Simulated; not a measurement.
# AlFH₂OS: a reaction over two bond lengths

Aim: map the energy of AlFH2OS over two coordinates, and find its wells, ridges and stiffness.

Program: an electronic-structure code. Level of theory: RHF/def2-SVP. These are calculated values, not measurements.

### Step 1. Reference run: AlFH₂OS, relaxed

input.yaml reads:

```yaml
crystal:
  periodic: [false, false, false]
  atoms:
    - { symbol: Al, position_ang: [0.420859, -0.103607, 0.272409] }
    - { symbol: F, position_ang: [-1.244389, -0.131525, -1.02851] }
    - { symbol: S, position_ang: [0.765505, -2.047127, -0.393736] }
    - { symbol: H, position_ang: [-0.648521, -1.178279, -1.067948] }
    - { symbol: O, position_ang: [0.637803, 1.338276, 1.134513] }
    - { symbol: H, position_ang: [0.068744, 2.122262, 1.083273] }
basis:
  gaussian: { orbitals: def2-SVP }
hamiltonian:
  xc: hf
output:
  forces: true
relax:
  f_tol: 0.02
  max_steps: 120
  constraints: [{ distance: [1, 3] }, { distance: [0, 1] }, { distance: [2, 3] }]
  escape_saddle: false
```

On the command line:

```bash
dft run input.yaml --threads 1 --pin off --max-ram 2560MiB --backend cpu --events-out ev --progress --plain --runs-dir out
```

The program printed:

```text
Warning: RAYON_NUM_THREADS=1 ignored (pool sized by the plan → 1); use --threads N
The last accepted step is kept in <dir> (removed where the run ends without a failure and the disk answers)
Engine: dft, x86_64-unknown-linux-gnu
Functional definition: HF
  exchange = exact_x
  correlation = 0
734 factors; integrals over basis functions are off by at most 3.3e-4 eV
mean field evaluation 1: about -22164.3127 eV, gradient 4.1e1 eV
mean field evaluation 2: about -22164.3450 eV, gradient 4.1e1 eV
mean field evaluation 4: about -22167.5997 eV, gradient 2.2e0 eV
mean field evaluation 8: about -22167.6349 eV, gradient 1.1e-3 eV
mean field -22167.63494943 eV, -814.6455586291 hartree, gradient 2.1e-5 eV, S^2 0.000000; 0 other end points of the search recorded, 0 dependent functions left out
the calculation of the forces begins
reference -22167.63494943 eV, -814.6455586291 hartree; 24, 24 occupied and 50, 50 virtual orbitals, 734 factors
relax step   1: F+E_penalty+E_count = -22167.63494943 eV  Δ(F+E_penalty+E_count) = +0.000e0 eV  max|allowed force component| = 1.191e0 eV/Å  Δτ_max = 0.0000 Å  (35 SCF iters, accepted)
  distance F 1 - H 3 held at 1.205117 Å   reaction = +1.3677e0 eV/Å
  distance Al 0 - F 1 held at 2.113343 Å   reaction = +1.5252e0 eV/Å
  distance S 2 - H 3 held at 1.791348 Å   reaction = +1.0351e0 eV/Å
these checks for a lower state are left out or cut short: starts, cluster_reference, orbital_swaps, neighbouring_geometries, increment
734 factors; integrals over basis functions are off by at most 3.2e-4 eV
mean field evaluation 16: about -22167.6804 eV, gradient 5.2e-3 eV
mean field -22167.68043056 eV, -814.6472300296 hartree, gradient 6.1e-5 eV, S^2 0.000000; 0 other end points of the search recorded, 0 dependent functions left out
the calculation of the forces begins
reference -22167.68043056 eV, -814.6472300296 hartree; 24, 24 occupied and 50, 50 virtual orbitals, 734 factors
relax step   2: F+E_penalty+E_count = -22167.68043056 eV  Δ(F+E_penalty+E_count) = -4.548e-2 eV  max|allowed force component| = 4.464e-1 eV/Å  Δτ_max = 0.0476 Å  (35 SCF iters, accepted)
  distance F 1 - H 3 held at 1.205117 Å   reaction = +1.3681e0 eV/Å
  distance Al 0 - F 1 held at 2.113343 Å   reaction = +1.5550e0 eV/Å
  distance S 2 - H 3 held at 1.791348 Å   reaction = +7.2476e-1 eV/Å
these checks for a lower state are left out or cut short: starts, cluster_reference, orbital_swaps, neighbouring_geometries, increment
734 factors; integrals over basis functions are off by at most 3.2e-4 eV
mean field -22167.69204965 eV, -814.6476570234 hartree, gradient 6.2e-5 eV, S^2 0.000000; 0 other end points of the search recorded, 0 dependent functions left out
the calculation of the forces begins
reference -22167.69204965 eV, -814.6476570234 hartree; 24, 24 occupied and 50, 50 virtual orbitals, 734 factors
relax step   3: F+E_penalty+E_count = -22167.69204965 eV  Δ(F+E_penalty+E_count) = -1.162e-2 eV  max|allowed force component| = 2.212e-1 eV/Å  Δτ_max = 0.0311 Å  (35 SCF iters, accepted)
  distance F 1 - H 3 held at 1.205117 Å   reaction = +1.3707e0 eV/Å
  distance Al 0 - F 1 held at 2.113343 Å   reaction = +1.6501e0 eV/Å
  distance S 2 - H 3 held at 1.791348 Å   reaction = +7.7330e-1 eV/Å
these checks for a lower state are left out or cut short: starts, cluster_reference, orbital_swaps, neighbouring_geometries, increment
734 factors; integrals over basis functions are off by at most 3.2e-4 eV
mean field evaluation 32: about -22167.6994 eV, gradient 6.2e-5 eV
mean field -22167.69938644 eV, -814.6479266454 hartree, gradient 6.2e-5 eV, S^2 0.000000; 0 other end points of the search recorded, 0 dependent functions left out
the calculation of the forces begins
reference -22167.69938644 eV, -814.6479266454 hartree; 24, 24 occupied and 50, 50 virtual orbitals, 734 factors
relax step   4: F+E_penalty+E_count = -22167.69938644 eV  Δ(F+E_penalty+E_count) = -7.337e-3 eV  max|allowed force component| = 3.069e-1 eV/Å  Δτ_max = 0.0300 Å  (36 SCF iters, accepted)
  distance F 1 - H 3 held at 1.205117 Å   reaction = +1.3826e0 eV/Å
  distance Al 0 - F 1 held at 2.113343 Å   reaction = +1.6880e0 eV/Å
  distance S 2 - H 3 held at 1.791348 Å   reaction = +7.8755e-1 eV/Å
these checks for a lower state are left out or cut short: starts, cluster_reference, orbital_swaps, neighbouring_geometries, increment
734 factors; integrals over basis functions are off by at most 3.2e-4 eV
mean field -22167.70818434 eV, -814.6482499623 hartree, gradient 6.4e-5 eV, S^2 0.000000; 0 other end points of the search recorded, 0 dependent functions left out
the calculation of the forces begins
reference -22167.70818434 eV, -814.6482499623 hartree; 24, 24 occupied and 50, 50 virtual orbitals, 734 factors
relax step   5: F+E_penalty+E_count = -22167.70818434 eV  Δ(F+E_penalty+E_count) = -8.798e-3 eV  max|allowed force component| = 5.114e-1 eV/Å  Δτ_max = 0.0905 Å  (34 SCF iters, accepted)
  distance F 1 - H 3 held at 1.205117 Å   reaction = +1.3939e0 eV/Å
  distance Al 0 - F 1 held at 2.113343 Å   reaction = +1.7427e0 eV/Å
  distance S 2 - H 3 held at 1.791348 Å   reaction = +7.9574e-1 eV/Å
these checks for a lower state are left out or cut short: starts, cluster_reference, orbital_swaps, neighbouring_geometries, increment
734 factors; integrals over basis functions are off by at most 3.2e-4 eV
mean field -22167.70876358 eV, -814.6482712491 hartree, gradient 6.6e-5 eV, S^2 0.000000; 0 other end points of the search recorded, 0 dependent functions left out
the calculation of the forces begins
reference -22167.70876358 eV, -814.6482712491 hartree; 24, 24 occupied and 50, 50 virtual orbitals, 734 factors
relax step   6: F+E_penalty+E_count = -22167.70876358 eV  Δ(F+E_penalty+E_count) = -5.792e-4 eV  max|allowed force component| = 6.702e-1 eV/Å  Δτ_max = 0.1301 Å  (34 SCF iters, accepted)
  distance F 1 - H 3 held at 1.205117 Å   reaction = +1.4116e0 eV/Å
  distance Al 0 - F 1 held at 2.113343 Å   reaction = +1.7036e0 eV/Å
  distance S 2 - H 3 held at 1.791348 Å   reaction = +7.9627e-1 eV/Å
these checks for a lower state are left out or cut short: starts, cluster_reference, orbital_swaps, neighbouring_geometries, increment
734 factors; integrals over basis functions are off by at most 3.2e-4 eV
mean field -22167.71253021 eV, -814.6484096701 hartree, gradient 6.6e-5 eV, S^2 0.000000; 0 other end points of the search recorded, 0 dependent functions left out
the calculation of the forces begins
reference -22167.71253021 eV, -814.6484096701 hartree; 24, 24 occupied and 50, 50 virtual orbitals, 734 factors
relax step   7: F+E_penalty+E_count = -22167.71253021 eV  Δ(F+E_penalty+E_count) = -3.767e-3 eV  max|allowed force component| = 5.403e-2 eV/Å  Δτ_max = 0.0407 Å  (35 SCF iters, accepted)
  distance F 1 - H 3 held at 1.205117 Å   reaction = +1.3920e0 eV/Å
  distance Al 0 - F 1 held at 2.113343 Å   reaction = +1.7266e0 eV/Å
  distance S 2 - H 3 held at 1.791348 Å   reaction = +7.9415e-1 eV/Å
these checks for a lower state are left out or cut short: starts, cluster_reference, orbital_swaps, neighbouring_geometries, increment
734 factors; integrals over basis functions are off by at most 3.2e-4 eV
mean field -22167.71257956 eV, -814.6484114837 hartree, gradient 2.1e-5 eV, S^2 0.000000; 0 other end points of the search recorded, 0 dependent functions left out
the calculation of the forces begins
reference -22167.71257956 eV, -814.6484114837 hartree; 24, 24 occupied and 50, 50 virtual orbitals, 734 factors
relax step   8: F+E_penalty+E_count = -22167.71257956 eV  Δ(F+E_penalty+E_count) = -4.935e-5 eV  max|allowed force component| = 2.523e-3 eV/Å  Δτ_max = 0.0059 Å  (25 SCF iters, accepted)
  distance F 1 - H 3 held at 1.205117 Å   reaction = +1.3963e0 eV/Å
  distance Al 0 - F 1 held at 2.113343 Å   reaction = +1.7190e0 eV/Å
  distance S 2 - H 3 held at 1.791348 Å   reaction = +7.8610e-1 eV/Å
734 factors; integrals over basis functions are off by at most 3.2e-4 eV
mean field evaluation 64: about -22166.5865 eV, gradient 2.6e1 eV
mean field -22167.71257956 eV, -814.6484114837 hartree, gradient 2.1e-5 eV, S^2 0.000000; 1 other end points of the search recorded, 0 dependent functions left out
the calculation of the forces begins
reference -22167.71257956 eV, -814.6484114837 hartree; 24, 24 occupied and 50, 50 virtual orbitals, 734 factors
Total energy: -22167.71257956 eV, -814.6484114837 hartree
Atom 0 at     0.397323    -0.093155     0.262368 Å, force    -1.342605    -0.070026    -1.072103 eV/Å
Atom 1 at    -1.251901    -0.182344    -1.056089 Å, force     2.029232    -1.141358     1.018404 eV/Å
Atom 2 at     0.776581    -2.015912    -0.372328 Å, force    -0.629283     0.343470    -0.320861 eV/Å
Atom 3 at    -0.658034    -1.229951    -1.102445 Å, force    -0.057855     0.869399     0.374882 eV/Å
Atom 4 at     0.549188     1.332738     1.067966 Å, force     0.000698    -0.000255     0.000354 eV/Å
Atom 5 at     0.186844     2.188625     1.200529 Å, force    -0.000188    -0.001230    -0.000677 eV/Å
Dipole moment:    -0.061633     0.767137     0.322474 e Å
```

Run time: 45 s. Hardware: 1 thread of Intel Xeon at 2.50GHz (Skylake/Cascade Lake), shared host; peak memory 0.15 GiB.

The steps of the relaxation:

```csv
step,energy from step 1 (eV),largest force component (eV/Å)
1,0.0000,1.1906
2,-0.0455,0.4464
3,-0.0571,0.2212
4,-0.0644,0.3069
5,-0.0732,0.5114
6,-0.0738,0.6702
7,-0.0776,0.0540
8,-0.0776,0.0025
```

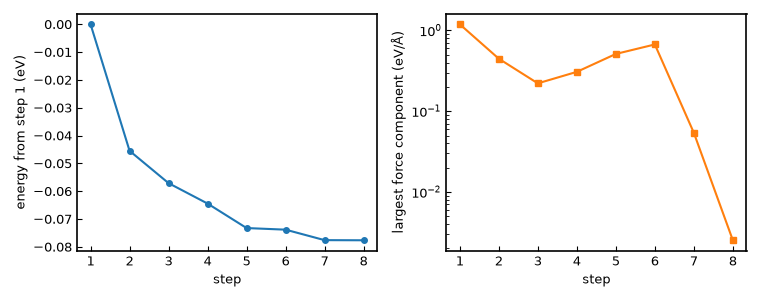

Energy and force, step by step.

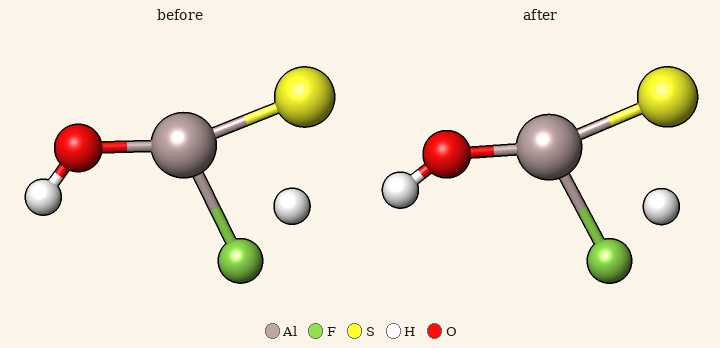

The geometry before (left) and after (right).

Distances of close pairs at the start and the end, largest changes first:

```csv
bond,before (Å),after (Å),change (Å)
Al1–O5,1.694,1.645,-0.049
O5–H6,0.970,0.939,-0.031
Al1–S3,2.083,2.060,-0.023
Al1–F2,2.113,2.113,+0.000
```

### Step 2. The grid

- distance F2–H4 (bond that forms): 9 values from 0.819 to 2.619 Å
- distance S3–H4 (bond that breaks): 9 values from 1.224 to 3.024 Å

Relaxed at each point: all other coordinates. Energies count from a guessed transition structure relaxed with its forming and breaking bonds held. Points are written as (first, second).

Of the runs on the grid, 3 are shown in the steps below; the others differ only in the two coordinates.

### Step 3. Point (1.347 Å, 1.542 Å)

input.yaml reads:

```yaml
crystal:
  periodic: [false, false, false]
  atoms:
    - { symbol: Al, position_ang: [0.204876, -0.032837, 0.14233] }
    - { symbol: F, position_ang: [-1.148453, -0.13731, -0.954251] }
    - { symbol: S, position_ang: [0.708632, -1.992845, -0.413574] }
    - { symbol: H, position_ang: [-0.529037, -1.329544, -1.050734] }
    - { symbol: O, position_ang: [0.529748, 1.311605, 1.04247] }
    - { symbol: H, position_ang: [0.234235, 2.180932, 1.233758] }
basis:
  gaussian: { orbitals: def2-SVP }
hamiltonian:
  xc: hf
output:
  forces: true
relax:
  f_tol: 0.02
  max_steps: 50
  escape_saddle: false
  constraints: [{ distance: [1, 3] }, { distance: [2, 3] }]
scf:
  lower_state_search: "off"
```

On the command line:

```bash
dft run input.yaml --threads 1 --pin off --max-ram 2560MiB --backend cpu --events-out ev --progress --plain --runs-dir out
```

The program printed:

```text
Warning: RAYON_NUM_THREADS=1 ignored (pool sized by the plan → 1); use --threads N
[... 5 set-up lines as earlier in the session ...]
these checks for a lower state are left out or cut short: stability, starts, cluster_reference, orbital_swaps, neighbouring_geometries, increment
730 factors; integrals over basis functions are off by at most 4.0e-4 eV
mean field evaluation 1: about -22165.5292 eV, gradient 4.1e1 eV
mean field evaluation 2: about -22165.5331 eV, gradient 4.1e1 eV
mean field evaluation 4: about -22168.6457 eV, gradient 2.2e0 eV
mean field evaluation 8: about -22168.6710 eV, gradient 4.4e-4 eV
mean field -22168.67104817 eV, -814.6836345555 hartree, gradient 1.7e-6 eV, S^2 0.000000; 0 other end points of the search recorded, 0 dependent functions left out
the calculation of the forces begins
reference -22168.67104817 eV, -814.6836345555 hartree; 24, 24 occupied and 50, 50 virtual orbitals, 730 factors
relax step   1: F+E_penalty+E_count = -22168.67104817 eV  Δ(F+E_penalty+E_count) = +0.000e0 eV  max|allowed force component| = 3.117e-1 eV/Å  Δτ_max = 0.0000 Å  (19 SCF iters, accepted)
  distance F 1 - H 3 held at 1.346999 Å   reaction = -2.5161e0 eV/Å
  distance S 2 - H 3 held at 1.542001 Å   reaction = +1.0897e0 eV/Å
these checks for a lower state are left out or cut short: stability, starts, cluster_reference, orbital_swaps, neighbouring_geometries, increment
730 factors; integrals over basis functions are off by at most 4.0e-4 eV
mean field evaluation 16: about -22168.6734 eV, gradient 2.0e-5 eV
mean field -22168.67342308 eV, -814.6837218315 hartree, gradient 1.2e-6 eV, S^2 0.000000; 0 other end points of the search recorded, 0 dependent functions left out
the calculation of the forces begins
reference -22168.67342308 eV, -814.6837218315 hartree; 24, 24 occupied and 50, 50 virtual orbitals, 730 factors
relax step   2: F+E_penalty+E_count = -22168.67342308 eV  Δ(F+E_penalty+E_count) = -2.375e-3 eV  max|allowed force component| = 2.024e-1 eV/Å  Δτ_max = 0.0050 Å  (21 SCF iters, accepted)
  distance F 1 - H 3 held at 1.346999 Å   reaction = -2.5704e0 eV/Å
  distance S 2 - H 3 held at 1.542001 Å   reaction = +1.1144e0 eV/Å
these checks for a lower state are left out or cut short: stability, starts, cluster_reference, orbital_swaps, neighbouring_geometries, increment
730 factors; integrals over basis functions are off by at most 3.9e-4 eV
mean field -22168.67493858 eV, -814.6837775252 hartree, gradient 1.2e-6 eV, S^2 0.000000; 0 other end points of the search recorded, 0 dependent functions left out
the calculation of the forces begins
reference -22168.67493858 eV, -814.6837775252 hartree; 24, 24 occupied and 50, 50 virtual orbitals, 730 factors
relax step   3: F+E_penalty+E_count = -22168.67493858 eV  Δ(F+E_penalty+E_count) = -1.516e-3 eV  max|allowed force component| = 1.334e-2 eV/Å  Δτ_max = 0.0069 Å  (21 SCF iters, accepted)
  distance F 1 - H 3 held at 1.346999 Å   reaction = -2.6718e0 eV/Å
  distance S 2 - H 3 held at 1.542001 Å   reaction = +1.1280e0 eV/Å
Total energy: -22168.67493858 eV, -814.6837775252 hartree
Atom 0 at     0.198179    -0.030174     0.138290 Å, force    -0.002413     0.006813     0.004699 eV/Å
Atom 1 at    -1.139636    -0.136025    -0.946523 Å, force    -1.221043     2.367853     0.196960 eV/Å
Atom 2 at     0.708157    -1.995413    -0.414948 Å, force    -0.902157     0.481930    -0.468315 eV/Å
Atom 3 at    -0.529292    -1.332122    -1.052545 Å, force     2.117297    -2.857767     0.260552 eV/Å
Atom 4 at     0.527829     1.311703     1.041007 Å, force     0.006376     0.004885     0.006451 eV/Å
Atom 5 at     0.234765     2.182031     1.234718 Å, force     0.001941    -0.003715    -0.000347 eV/Å
Dipole moment:    -0.133208     0.715008     0.241286 e Å
Checks for a lower state left out: stability, starts, cluster_reference, orbital_swaps, neighbouring_geometries, increment
```

Run time: 11 s. Hardware: 1 thread of Intel Xeon at 2.50GHz (Skylake/Cascade Lake), shared host; peak memory 0.15 GiB.

Relaxation path:

```csv
step,energy from step 1 (eV),largest force component (eV/Å)
1,0.0000,0.3117
2,-0.0024,0.2024
3,-0.0039,0.0133
```

Distances of close pairs at the start and the end, largest changes first:

```csv
bond,before (Å),after (Å),change (Å)
Al1–F2,1.745,1.726,-0.019
Al1–S3,2.099,2.104,+0.006
O5–H6,0.938,0.939,+0.001
Al1–H4,1.909,1.908,-0.000
Al1–O5,1.650,1.651,+0.000
S3–H4,1.542,1.542,+0.000
```

That is −93 kJ/mol from the zero.

[end of part 1 of 2]
